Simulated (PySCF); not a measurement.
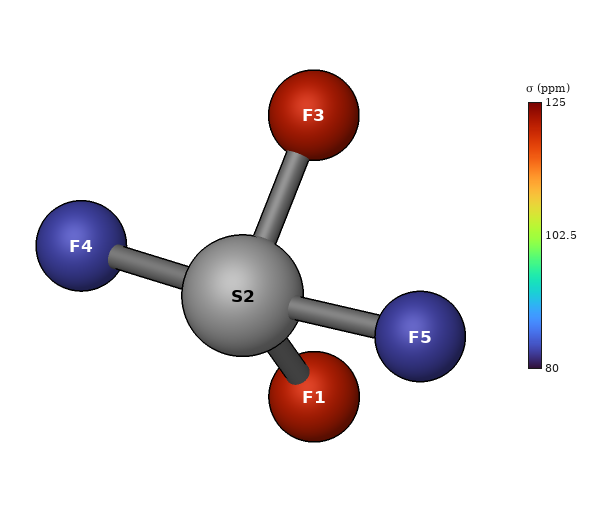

Atoms are coloured by their isotropic NMR shieldings (F only, the others grey). The geometry was computed by an optimisation with PBE0-D3(BJ)/def2-SVP. No frequency run is at hand to confirm it as a minimum. Properties computed with GIAO PBE0/pcSseg-1 NMR shielding, non-relativistic, IEF-PCM tetrahydrofuran (PySCF 2.14.0).

### Which F atom is the most shielded (lowest chemical shift)?

F1, F3 (121.3 to 121.6 ppm).

### Which F atom is the least shielded (highest chemical shift)?

F4, F5 (82.9 to 83.1 ppm).

### How wide is the range of F shifts?

38.7 ppm.

List the isotropic NMR shieldings of the F atoms.

```json
{"atom": "F1", "σ (ppm)": "121.3"}
{"atom": "F3", "σ (ppm)": "121.6"}
{"atom": "F4", "σ (ppm)": "83.1"}
{"atom": "F5", "σ (ppm)": "82.9"}
```

The PBE0/pcSseg-1 NMR shielding run behind this (5 atoms in its input) took 3.2 s (wall time) on one thread of Arm Neoverse V1, with a peak memory of 0.41 GiB. The host was shared with other jobs.
